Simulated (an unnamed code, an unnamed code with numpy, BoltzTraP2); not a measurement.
# K3SeCl (invented, antiperovskite type): Seebeck coefficient, 600 K against p-type doping, fitted and tested on a withheld row

System: K3SeCl (invented, antiperovskite type), 1 Cl, 1 Se and 3 K in the cell, space group Pm-3m. Cell as run: a = 6.191, b = 6.191, c = 6.191 Å, angles 90.0, 90.0, 90.0°, 5 atoms. From the study “Band extrema and thermoelectric coefficients of K3SeCl (invented, antiperovskite type)”.

Method: DFT PBE, scalar-relativistic, plane waves, PAW (unnamed code). Settings shared by all rows: cutoff 420 eV. The valence top is 3-fold degenerate, so holes have several branches whose masses depend on direction. Spin–orbit coupling, left out here, would split a branch off, which lowers the hole density of states and the p-type Seebeck coefficient. Semilocal functionals usually give gaps that are too small, and light masses that are too light along with them. Spin–orbit coupling is left out, which can shift and split bands of the heavier elements. The structure was built on a prototype and is not known to exist; its stability against other structures was not tested.

Boltzmann transport in rigid bands with a constant relaxation time, without phonon drag. Mean of the diagonal.

Results; the value marked ? is withheld:

| p-type doping (cm⁻³) | Seebeck coefficient, 600 K (μV/K) |
| --- | --- |
| 1.000e17 | 1013.2 |
| 1.000e18 | 814.8 |
| 3.000e18 | 720.1 |
| 1.000e19 | 616.4 |
| 3.000e19 | 521.7 |
| 1.000e20 | 418.1 |
| 3.000e20 | ? |
| 1.000e21 | 221.0 |

Fit the rows given and predict the Seebeck coefficient, 600 K at p-type doping = 3.000e20 cm⁻³.

**Law.** For a non-degenerate semiconductor the Seebeck coefficient moves by (k/e) ln 10 = 198 μV/K for each decade of carriers, a straight line in log10 n. Only rows with |S| over 200 μV/K (a picked bound, near the onset of degeneracy) and past any maximum of |S| are used. In symbols, S = c0 + c1 log10 n, with Seebeck coefficient, 600 K in μV/K.

**Fit.** Least squares on 7 rows: the means are 18.9934 for log10 n and 617.9 for the value; the sums about the means are Sxx = 10.5008 and Sxy = -2080.44. So c1 = Sxy/Sxx = -198.123 and c0 = 617.9 − c1 × 18.9934 = 4380.93.

| p-type doping (cm⁻³) | log10 n | computed | fit | computed − fit |
| --- | --- | --- | --- | --- |
| 1.000e17 | 17 | 1013.2 | 1012.84 | 0.36 |
| 1.000e18 | 18 | 814.8 | 814.72 | 0.08 |
| 3.000e18 | 18.477 | 720.1 | 720.21 | -0.11 |
| 1.000e19 | 19 | 616.4 | 616.59 | -0.19 |
| 3.000e19 | 19.477 | 521.7 | 522.09 | -0.39 |
| 1.000e20 | 20 | 418.1 | 418.47 | -0.37 |
| 1.000e21 | 21 | 221.0 | 220.35 | 0.65 |

The slope is -198 μV/K a decade, 100 % of the non-degenerate 198.

**Prediction.** At p-type doping = 3.000e20 cm⁻³, log10 n = 20.477, so the law predicts 323.97 μV/K. The computed value is 323.8 μV/K, 0.17 below the prediction (0.1 % of it). The row lies between fitted rows, so this is an interpolation. The miss is smaller than the rms residual of the fit, 0.36.

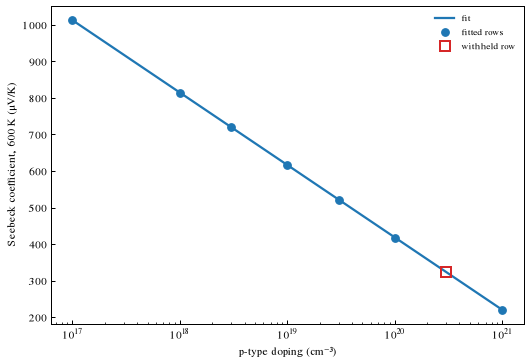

The rows, the fitted law and the withheld row.

Wall times in the study that this comes from, which may hold more runs than are used here (unnamed code, PBE, K3SeCl, 5 atoms, cutoff 420 eV), all on 4 threads of Intel Xeon Platinum 8488C (Sapphire Rapids), shared host:

| run | k-mesh | dense mesh | runs | wall time |
| --- | --- | --- | --- | --- |
| SCF | 4×4×4 | – | 1 | 1.1 s |
| cell relaxation | 4×4×4 | – | 1 | 7.1 s |
| cell relaxation | 6×6×6 | – | 2 | 3.1 to 6.7 s each |
| SCF, dense-mesh levels and bands, from a saved state | 6×6×6 | 8×8×8 | 1 | 4.3 s |
| SCF and states at listed k-points, from a saved state | 6×6×6 | – | 1 | 6.7 s |

[Hosts, paths, dates, database ids (printed as entryN), source tags and the programs' standing remarks are cut or masked in the printed files.]
